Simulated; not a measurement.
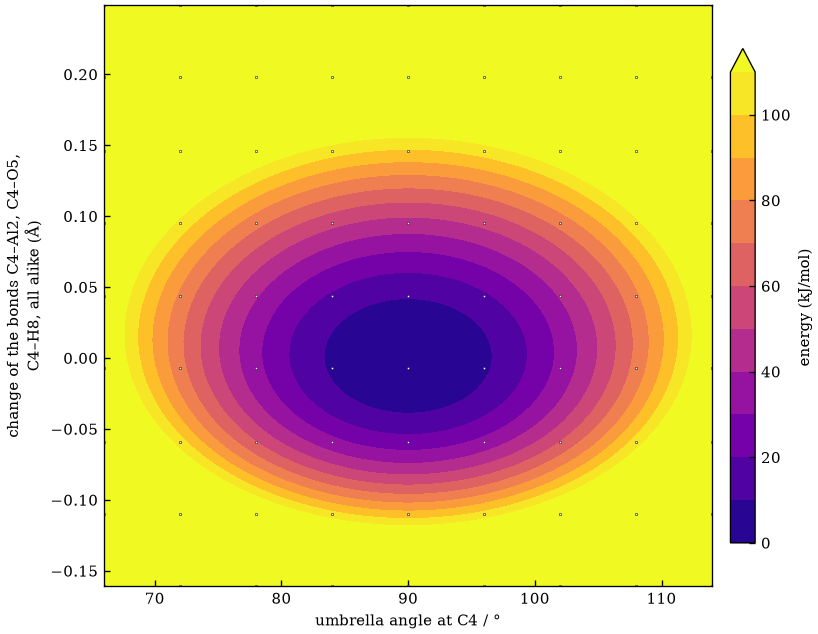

CH3AlBrNO, SMILES [NH2][Al]([Br])[CH]=O. The first coordinate is: umbrella angle at C4 (between each of its bonds and their common axis; 90 is planar); the second: change of the bonds C4–Al2, C4–O5, C4–H8, all alike. Nothing is relaxed (all other coordinates rigid). Grid: 9 × 9 points; 72 points were computed and 9 follow by symmetry. Points are written as (first, second). All energies are given in kJ/mol relative to the relaxed molecule at the same level. Level of theory: RKS PBE-D4/def2-SVP.

In the figure: filled contours, dots at the grid points, one colour for all values above the top of the scale. Between grid points the surface is interpolated.

Estimate the position of the minimum and the force constants in these coordinates.

The interpolated minimum is at the first coordinate ≈ 90.0°, the second coordinate ≈ 0.000 Å. The curvatures there are about 15 eV/rad² and 128 eV/Å², with a cross term of about 0 eV/(rad·Å). Round the minimum the two coordinates are nearly uncoupled. (1 eV is 96.5 kJ/mol.)

Cost: the run behind this (8 atoms in its input) took 14 min on one thread of Intel Xeon at 2.5 GHz (Skylake/Cascade Lake). Launch command: `dft run input.yaml --threads 1 --pin off --max-ram 2560MiB --backend cpu --events-out ev --progress --plain --runs-dir out`. The host was shared with other jobs. The program was a development build.
